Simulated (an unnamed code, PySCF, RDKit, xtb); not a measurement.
# CuSiNHO+: from the formula to a structure, part 2 of 3

Only the formula CuSiNHO+ is given (charge +1). Aim: find the structure of lowest free energy at 298.15 K, then its properties.

xtb, the unnamed code and PySCF; isolated molecules. Earlier steps stand in the parts before.

## 6. Relaxing the best candidates

3 candidates are relaxed at PBE0-D3(BJ)/def2-SVP (chosen among the lowest in one piece). The first, c652a:

Contents of input.yaml:

```yaml
crystal:
  periodic: [false, false, false]
  atoms:
    - {symbol: Cu, position_ang: [2.346034, -2.518714, 3.103475]}
    - {symbol: "N", position_ang: [-1.783067, -0.024774, 1.703006]}
    - {symbol: O, position_ang: [0.725975, -1.657078, 2.535107]}
    - {symbol: Si, position_ang: [-0.536634, -0.931106, 2.101176]}
    - {symbol: H, position_ang: [-2.628497, -0.332283, 1.228597]}
basis:
  gaussian:
    orbitals: def2-SVP
total_charge: 1
hamiltonian:
  xc: {name: PBE0}
  dispersion: d3bj
scf:
  lower_state_search: off
relax:
  f_tol: 0.003
```

Run with:

```
dft run input.yaml --threads 1 --pin off --max-ram 2610MiB --events-out events.jsonl --progress --plain --runs-dir runs
```

The program printed:

```text
Warning: RAYON_NUM_THREADS=1 ignored (pool sized by the plan → 1); use --threads N
The last accepted step is kept in runs//last_step.txt (removed where the run ends without a failure and the disk answers)
Functional definition: PBE0
  name "PBE0"
  parameter a = 0.25
  parameter kappa = 0.804
  parameter beta = 0.06672455060314922
  exchange = (1 - a)*pbe_x(kappa = kappa, mu = beta*pi^2/3) + a*exact_x
  correlation = pbe_c(beta = beta)
these checks for a lower state are left out or cut short: stability, starts, cluster_reference, orbital_swaps, neighbouring_geometries, increment
902 factors; integrals over basis functions are off by at most 3.3e-4 eV
mean field evaluation 1: about -56009.1614 eV, gradient 1.3e2 eV
mean field evaluation 2: about -55419.3079 eV, gradient 5.4e2 eV
mean field evaluation 4: about -55769.9013 eV, gradient 3.8e2 eV
mean field evaluation 8: about -56038.2680 eV, gradient 7.7e-3 eV
mean field -56038.26795458 eV, -2059.3683632286 hartree, gradient 9.1e-6 eV, S^2 0.000000; 0 other end points of the search recorded, 0 dependent functions left out
the calculation of the forces begins
reference -56038.26799269 eV, -2059.3683646289 hartree; 29, 29 occupied and 53, 53 virtual orbitals, 902 factors
relax step   1: F+E_penalty+E_count = -56038.36126958 eV  Δ(F+E_penalty+E_count) = +0.000e0 eV  max|allowed force component| = 2.278e0 eV/Å  Δτ_max = 0.0000 Å  (31 SCF iters, accepted)
these checks for a lower state are left out or cut short: stability, starts, cluster_reference, orbital_swaps, neighbouring_geometries, increment
902 factors; integrals over basis functions are off by at most 3.4e-4 eV
mean field evaluation 16: about -56038.3100 eV, gradient 3.8e-4 eV
mean field -56038.30995968 eV, -2059.3699068874 hartree, gradient 2.0e-6 eV, S^2 0.000000; 0 other end points of the search recorded, 0 dependent functions left out
the calculation of the forces begins
reference -56038.30999785 eV, -2059.3699082902 hartree; 29, 29 occupied and 53, 53 virtual orbitals, 902 factors
relax step   2: F+E_penalty+E_count = -56038.40338063 eV  Δ(F+E_penalty+E_count) = -4.211e-2 eV  max|allowed force component| = 1.122e0 eV/Å  Δτ_max = 0.0210 Å  (24 SCF iters, accepted)
these checks for a lower state are left out or cut short: stability, starts, cluster_reference, orbital_swaps, neighbouring_geometries, increment
902 factors; integrals over basis functions are off by at most 3.6e-4 eV
mean field -56038.34572806 eV, -2059.3712213511 hartree, gradient 1.6e-6 eV, S^2 0.000000; 0 other end points of the search recorded, 0 dependent functions left out
the calculation of the forces begins
reference -56038.34576636 eV, -2059.3712227587 hartree; 29, 29 occupied and 53, 53 virtual orbitals, 902 factors
relax step   3: F+E_penalty+E_count = -56038.43936371 eV  Δ(F+E_penalty+E_count) = -3.598e-2 eV  max|allowed force component| = 4.458e-1 eV/Å  Δτ_max = 0.0561 Å  (23 SCF iters, accepted)
[... from here on, the SCF cycles and remarks between the steps are left out ...]
relax step   4: F+E_penalty+E_count = -56038.45500977 eV  Δ(F+E_penalty+E_count) = -1.565e-2 eV  max|allowed force component| = 5.309e-1 eV/Å  Δτ_max = 0.0574 Å  (23 SCF iters, accepted)
relax step   5: F+E_penalty+E_count = -56038.46657403 eV  Δ(F+E_penalty+E_count) = -1.156e-2 eV  max|allowed force component| = 3.977e-1 eV/Å  Δτ_max = 0.0852 Å  (23 SCF iters, accepted)
relax step   6: F+E_penalty+E_count = -56038.46928325 eV  Δ(F+E_penalty+E_count) = -2.709e-3 eV  max|allowed force component| = 1.585e-1 eV/Å  Δτ_max = 0.0050 Å  (17 SCF iters, accepted)
relax step   7: F+E_penalty+E_count = -56038.47317402 eV  Δ(F+E_penalty+E_count) = -3.891e-3 eV  max|allowed force component| = 1.014e-1 eV/Å  Δτ_max = 0.0515 Å  (23 SCF iters, accepted)
relax step   8: F+E_penalty+E_count = -56038.47371252 eV  Δ(F+E_penalty+E_count) = -5.385e-4 eV  max|allowed force component| = 4.972e-2 eV/Å  Δτ_max = 0.0160 Å  (25 SCF iters, accepted)
relax step   9: F+E_penalty+E_count = -56038.47387169 eV  Δ(F+E_penalty+E_count) = -1.592e-4 eV  max|allowed force component| = 5.344e-2 eV/Å  Δτ_max = 0.0200 Å  (25 SCF iters, accepted)
relax step  10: F+E_penalty+E_count = -56038.47392979 eV  Δ(F+E_penalty+E_count) = -5.810e-5 eV  max|allowed force component| = 8.546e-2 eV/Å  Δτ_max = 0.0131 Å  (25 SCF iters, accepted)
these checks for a lower state are left out or cut short: stability, starts, cluster_reference, orbital_swaps, neighbouring_geometries, increment
902 factors; integrals over basis functions are off by at most 4.1e-4 eV
mean field -56038.38027523 eV, -2059.3724909363 hartree, gradient 2.4e-6 eV, S^2 0.000000; 0 other end points of the search recorded, 0 dependent functions left out
the calculation of the forces begins
reference -56038.38031392 eV, -2059.3724923582 hartree; 29, 29 occupied and 53, 53 virtual orbitals, 902 factors
relax step  11: F+E_penalty+E_count = -56038.47401465 eV  Δ(F+E_penalty+E_count) = -8.486e-5 eV  max|allowed force component| = 2.406e-3 eV/Å  Δτ_max = 0.0020 Å  (16 SCF iters, accepted)
Total energy: -56038.47405335 eV, -2059.3759372185 hartree
Atom 0 at     2.380795    -2.350273     3.166118 Å, force    -0.000135     0.000094    -0.000046 eV/Å
Atom 1 at    -1.735662    -0.136679     1.710667 Å, force    -0.000123    -0.000706    -0.000241 eV/Å
Atom 2 at     0.720716    -1.763482     2.501009 Å, force     0.001820    -0.001111     0.000660 eV/Å
Atom 3 at    -0.592561    -1.125758     2.019171 Å, force    -0.002406     0.001787    -0.000797 eV/Å
Atom 4 at    -2.649478    -0.087763     1.274396 Å, force     0.000843    -0.000063     0.000425 eV/Å
Dipole moment:     0.228625    -0.312033     0.032486 e Å
Checks for a lower state left out: stability, starts, cluster_reference, orbital_swaps, neighbouring_geometries, increment
```

It took 70 s on 1 thread of AMD EPYC (Zen 3), shared host; peak memory 0.17 GiB.

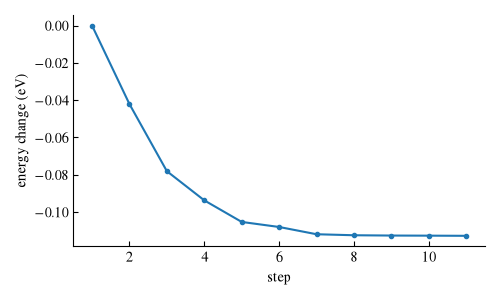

Energy along the run, all evaluated steps.

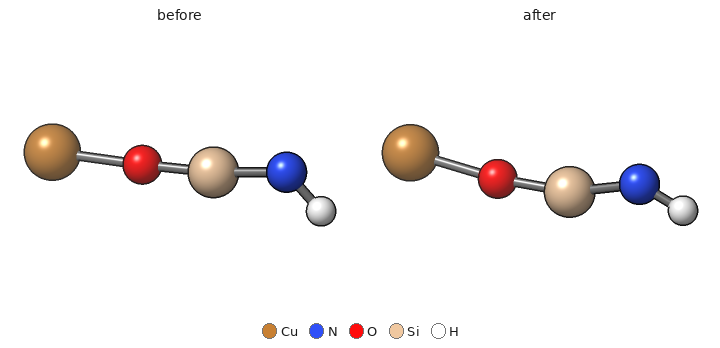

Before and after, at one scale.

After the run. Bond lengths: Cu1–O3 1.882 Å, N2–Si4 1.543 Å, O3–Si4 1.537 Å, N2–H5 1.014 Å. Angles: Cu1–O3–Si4 173.5°, N2–Si4–O3 164.1°, Si4–N2–H5 141.7°.

## 7. The relaxed candidates

```
label     spin  r2SCAN-D4/def2-SVP (kcal/mol)  PBE0-D3(BJ)/def2-SVP, relaxed (kcal/mol)  time
c652a  singlet                            0.0                                       0.0  70 s
 c446  singlet                            0.3                                       0.1  55 s
c140a  singlet                           13.8                                      14.1  95 s
```

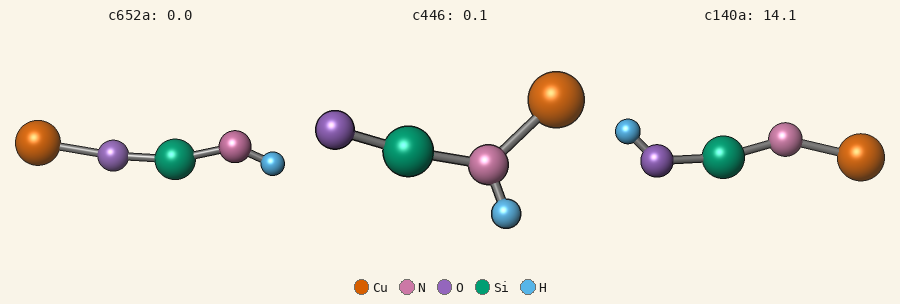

The relaxed structures, with energies at PBE0-D3(BJ)/def2-SVP in kcal/mol.

## 8. Harmonic analysis of the finalists

The lowest few in one piece go on as finalists. Harmonic vibrations at PBE0-D3(BJ)/def2-SVP test each finalist and give the zero-point energy and the thermal terms. The first, c652a:

Contents of input.yaml:

```yaml
crystal:
  periodic: [false, false, false]
  atoms:
    - {symbol: Cu, position_ang: [2.380795, -2.350273, 3.166118]}
    - {symbol: "N", position_ang: [-1.735662, -0.136679, 1.710667]}
    - {symbol: O, position_ang: [0.720716, -1.763482, 2.501009]}
    - {symbol: Si, position_ang: [-0.592561, -1.125758, 2.019171]}
    - {symbol: H, position_ang: [-2.649478, -0.087763, 1.274396]}
basis:
  gaussian:
    orbitals: def2-SVP
total_charge: 1
hamiltonian:
  xc: {name: PBE0}
  dispersion: d3bj
scf:
  lower_state_search: off
phonons: {}
```

Run with:

```
dft run input.yaml --threads 1 --pin off --max-ram 2610MiB --events-out events.jsonl --progress --plain --runs-dir runs
```

The program printed, cut to the lines that bear on the results:

```text
Warning: RAYON_NUM_THREADS=1 ignored (pool sized by the plan → 1); use --threads N
[... 2 set-up lines as earlier in the session ...]
[...]
899 factors; integrals over basis functions are off by at most 4.4e-4 eV
[...]
mean field -56038.38027075 eV, -2059.3724907717 hartree, gradient 1.2e-6 eV, S^2 0.000000; 0 other end points of the search recorded, 0 dependent functions left out
[...]
Atom 3 at    -0.592561    -1.125758     2.019171 Å, force    -0.002346     0.001774    -0.000797 eV/Å
Atom 4 at    -2.649478    -0.087763     1.274396 Å, force     0.000837    -0.000067     0.000439 eV/Å
Dipole moment:     0.228624    -0.312032     0.032486 e Å
Vibrations: 57.32 93.85 242.93 297.10 388.00 408.74 1043.62 1457.52 3712.03 cm⁻¹, zero-point energy 0.477408 eV
Checks for a lower state left out: stability, starts, cluster_reference, orbital_swaps, neighbouring_geometries, increment
```

It took 2.5 min on 1 thread of AMD EPYC (Zen 3), shared host; peak memory 0.17 GiB.

## 9. Thermal terms of the finalists

At 298.15 K and 1 atm, ideal gas, rigid rotor and harmonic oscillator:

```
label             SMILES     spin  point group  lowest mode (cm⁻¹)  zero-point (kcal/mol)  G − E (kcal/mol)
c652a  [NH][Si][O][Cu] ‡  singlet           Cs                  57                   11.0              -7.9
 c446   O=[Si]=[NH+][Cu]  singlet           Cs                  88                   11.9              -6.9
c140a     O[Si]#[N+][Cu]  singlet           Cs                  65                   10.7              -8.7
```

‡ marks the bonded skeleton alone, with all bonds drawn single: no Lewis structure was assigned that passes a check against the bond lengths.

## 10. Last filter: a higher level

Each finalist gets a single point at CCSD(T)/def2-TZVP.

c652a, CCSD(T)/def2-TZVP:

input.yaml: that of step 8 with these lines changed.

```diff
@@ -10,9 +10,6 @@
   gaussian:
-    orbitals: def2-SVP
+    orbitals: def2-TZVP
+correlation:
+  method: ccsd_t
+  frozen_orbitals: {O: 1, "N": 1, Si: 5, H: 0, Cu: 5}
 total_charge: 1
-hamiltonian:
-  xc: {name: PBE0}
-  dispersion: d3bj
-scf:
-  lower_state_search: off
-phonons: {}
```

Run with:

```
dft run input.yaml --threads 1 --pin off --max-ram 2610MiB --events-out events.jsonl --progress --plain --runs-dir runs
```

The program printed, cut to the lines that bear on the results:

```text
Warning: RAYON_NUM_THREADS=1 ignored (pool sized by the plan → 1); use --threads N
Functional definition: HF
  name "HF"
[...]
1144 factors; integrals over basis functions are off by at most 1.2e-3 eV
[...]
mean field -55990.17847692 eV, -2057.6011075206 hartree, gradient 1.3e-6 eV, S^2 0.000000; 2 other end points of the search recorded, 0 dependent functions left out
12 core orbitals not correlated, not the lowest: weight in the atoms' cores, before any rotation towards them, 1.000 or more for the frozen orbitals, at most 0.000 for the correlated occupied ones
reference -55990.17847692 eV, -2057.6011075206 hartree; 17, 17 occupied and 121, 121 virtual orbitals, 1144 factors
second order -32.64272992 eV of doubles, -0.00000000 eV of singles
cycle   1  -27.88697341 eV  change     4.8e0 eV  update   2.2e-1
[...]
cycle  18  -29.86365250 eV  change    1.5e-5 eV  update   6.1e-6
perturbative correction -1.04017351 eV, -0.0382256715 hartree
Total energy: -56021.08230293 eV, -2058.7368021792 hartree
```

Wall time 3.5 min (1 thread of AMD EPYC (Zen 3), shared host); peak memory 1.1 GiB.

## 11. c446 at CCSD(T)/def2-TZVP

Contents of input.yaml:

```yaml
crystal:
  periodic: [false, false, false]
  atoms:
    - {symbol: Cu, position_ang: [-0.910456, -1.738923, 0.843500]}
    - {symbol: "N", position_ang: [-0.134000, -0.725833, -0.562523]}
    - {symbol: O, position_ang: [1.835944, 1.651768, -0.146771]}
    - {symbol: Si, position_ang: [0.889450, 0.513999, -0.441546]}
    - {symbol: H, position_ang: [-0.416628, -1.024600, -1.500300]}
basis:
  gaussian:
    orbitals: def2-TZVP
total_charge: 1
correlation:
  method: ccsd_t
  frozen_orbitals: {O: 1, "N": 1, Si: 5, H: 0, Cu: 5}
```

Run with:

```
dft run input.yaml --threads 1 --pin off --max-ram 2610MiB --events-out events.jsonl --progress --plain --runs-dir runs
```

The program printed, cut to the lines that bear on the results:

```text
Warning: RAYON_NUM_THREADS=1 ignored (pool sized by the plan → 1); use --threads N
[... 2 set-up lines as earlier in the session ...]
[...]
1141 factors; integrals over basis functions are off by at most 1.3e-3 eV
[...]
mean field -55989.74549392 eV, -2057.5851956889 hartree, gradient 2.4e-6 eV, S^2 0.000000; 0 other end points of the search recorded, 0 dependent functions left out
12 core orbitals not correlated, not the lowest: weight in the atoms' cores, before any rotation towards them, 1.000 or more for the frozen orbitals, at most 0.000 for the correlated occupied ones
reference -55989.74549392 eV, -2057.5851956889 hartree; 17, 17 occupied and 121, 121 virtual orbitals, 1141 factors
second order -33.07756954 eV of doubles, -0.00000000 eV of singles
cycle   1  -27.99424714 eV  change     5.1e0 eV  update   2.4e-1
[...]
cycle  17  -30.11831592 eV  change   -3.2e-5 eV  update   9.0e-6
perturbative correction -1.11373588 eV, -0.0409290388 hartree
Total energy: -56020.97754572 eV, -2058.7329524228 hartree
```

It took 3.4 min on 1 thread of AMD EPYC (Zen 3), shared host; peak memory 1.2 GiB.

For c140a the log finds that unrestricted Hartree-Fock orbitals lie lower, a sign to watch the closed-shell reference there.

## 12. Free energies and the winner

Energies in kcal/mol from c652a; G adds the thermal terms to the CCSD(T)/def2-TZVP energy. The columns left of the relaxed level are at the tight-binding geometries.

```
label             SMILES     spin  GFN2-xTB  HF/STO-3G  r2SCAN-D4/def2-SVP  PBE0-D3(BJ)/def2-SVP  HF/def2-TZVP  MP2/def2-TZVP  CCSD(T)/def2-TZVP     G  share at equilibrium     T1
c652a  [NH][Si][O][Cu] ‡  singlet       0.0        0.0                 0.0                   0.0           0.0            0.0                0.0   0.0                99.7 %  0.023
 c446   O=[Si]=[NH+][Cu]  singlet       2.3       -5.0                 0.3                   0.1          10.0            0.0                2.4   3.5                 0.3 %  0.025
c140a     O[Si]#[N+][Cu]  singlet      19.2        7.6                13.8                  14.1          26.8           11.3               14.6  13.8               < 0.1 %  0.026
```

‡ marks the bonded skeleton alone, with all bonds drawn single: no Lewis structure was assigned that passes a check against the bond lengths.

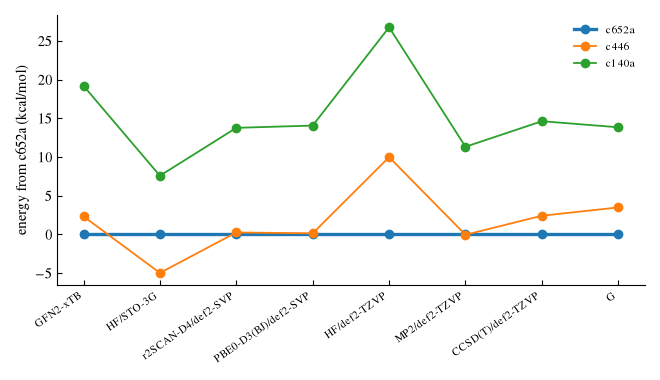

The finalists at each level, measured from c652a.

Lowest found: c652a, `[NH][Si][O][Cu]` ‡, a singlet of point group Cs. Bond lengths: Cu1–O3 1.882 Å, N2–Si4 1.543 Å, O3–Si4 1.537 Å, N2–H5 1.014 Å. Angles: Cu1–O3–Si4 173.5°, N2–Si4–O3 164.1°, Si4–N2–H5 141.7°.

```xyz
5

Cu    2.3808   -2.3503    3.1661
N    -1.7357   -0.1367    1.7107
O     0.7207   -1.7635    2.5010
Si   -0.5926   -1.1258    2.0192
H    -2.6495   -0.0878    1.2744
```

‡ marks the bonded skeleton alone, with all bonds drawn single: no Lewis structure was assigned that passes a check against the bond lengths.

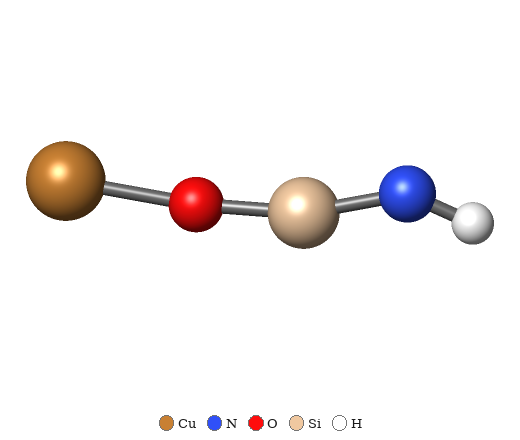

The lowest structure found, seen from a chosen angle (copper orange, nitrogen blue, oxygen red, silicon light orange, hydrogen white).

(Continued in part 3 of 3.)
